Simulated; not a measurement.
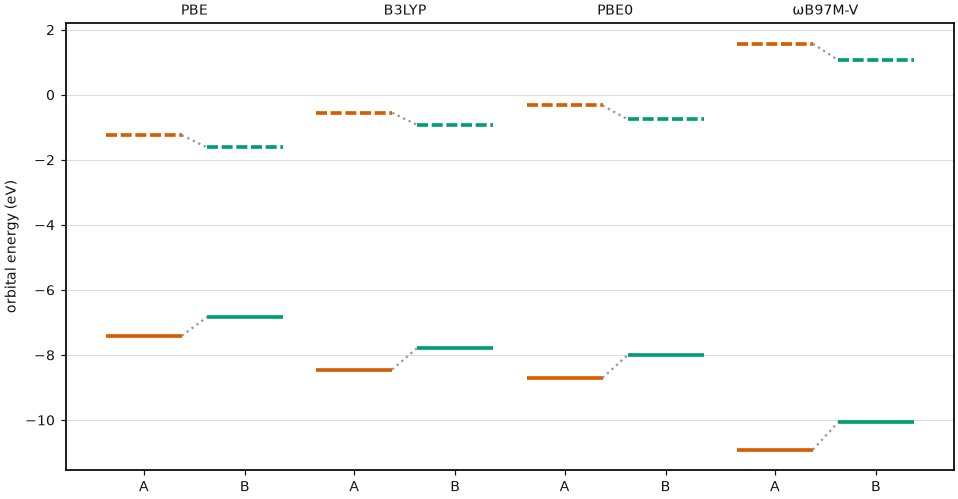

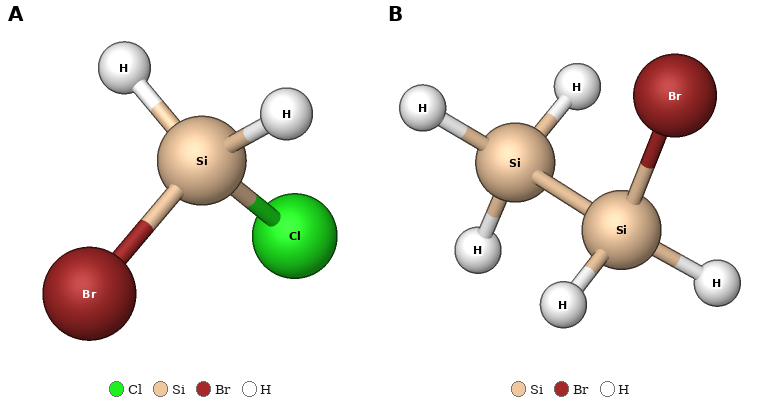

One change: A, SiH₂BrCl (SMILES Cl[SiH2]Br), becomes B, Si₂H₅Br (SMILES [SiH3][SiH2]Br). Cl on Si is replaced by SiH₃. HOMO (solid) and LUMO (dashed) computed in def2-TZVPP at PBE0-D4/def2-TZVP geometries, both minima by their frequencies, gas phase. Empty levels above zero depend strongly on the basis.

What does the change do to HOMO and LUMO?

PBE: the HOMO rises by 0.58 eV, the LUMO falls by 0.37 eV, and the separation goes from 6.17 to 5.21 eV. B3LYP: the HOMO rises by 0.67 eV, the LUMO falls by 0.38 eV, and the separation goes from 7.89 to 6.84 eV. PBE0: the HOMO rises by 0.71 eV, the LUMO falls by 0.43 eV, and the separation goes from 8.38 to 7.24 eV. ωB97M-V: the HOMO rises by 0.85 eV, the LUMO falls by 0.50 eV, and the separation goes from 12.48 to 11.13 eV.

Do the functionals agree on the effect?

They agree on the direction for both levels; the HOMO shift lies between 0.58 and 0.85 eV and the LUMO shift between −0.50 and −0.37 eV, while the separations themselves differ by up to 6.3 eV between functionals.
